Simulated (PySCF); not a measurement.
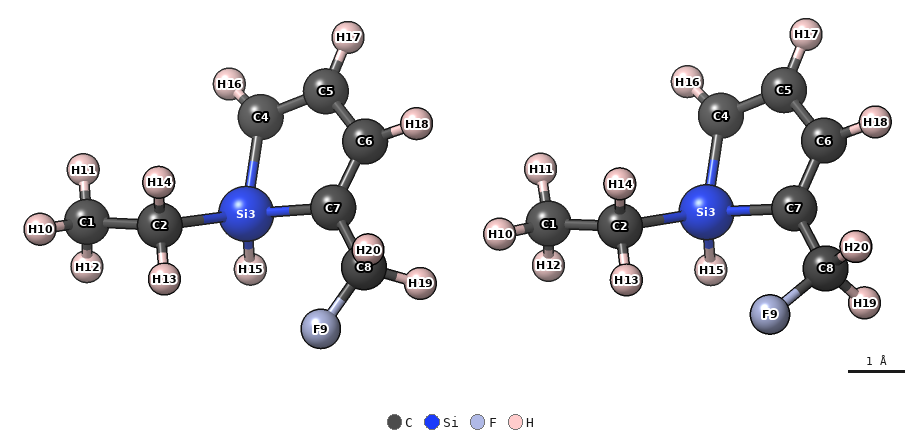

Two geometries of C$_{7}$H$_{11}$FSi, drawn at one scale. One is the start of a relaxation, the other its converged end. The picture is a ball-and-stick view, seen from a free direction.

Level of theory: PBE0-D3(BJ)/def2-SVP geometry optimisation, gas phase in PySCF 2.14.0, density-fitted response routines. 

Question: Which of the two is the end point?

Answer: The right one is the relaxed one. The start comes from GFN2-xTB. Its atoms were then displaced at random by about 0.01 Å. F9 moves most after the best rigid fit: 0.60 Å. Largest moves by element: F 0.60 Å, H 0.54 Å, C 0.05 Å, Si 0.04 Å. Near-neighbour distances that change, for instance: C4–H16 1.048 → 1.092 Å, C1–H11 1.065 → 1.102 Å, Si3–H15 1.462 → 1.498 Å, C2–Si3 1.913 → 1.882 Å. Among the angles between lasting bonds that change: H11–C1–H12 110.7° → 107.2°, Si3–C7–C6 109.9° → 106.9°, H10–C1–H11 110.0° → 107.2°. Among other motions, torsion angles change about C7–C8 by about 30°. The energy falls by 0.211 eV in 13 geometry steps.

Time and hardware: the PBE0-D3(BJ)/def2-SVP geometry optimisation behind this (20 atoms in its input) took 7.1 min of wall time on one thread of Arm Neoverse N1, with a peak memory of 0.78 GiB. The host was shared with other jobs.
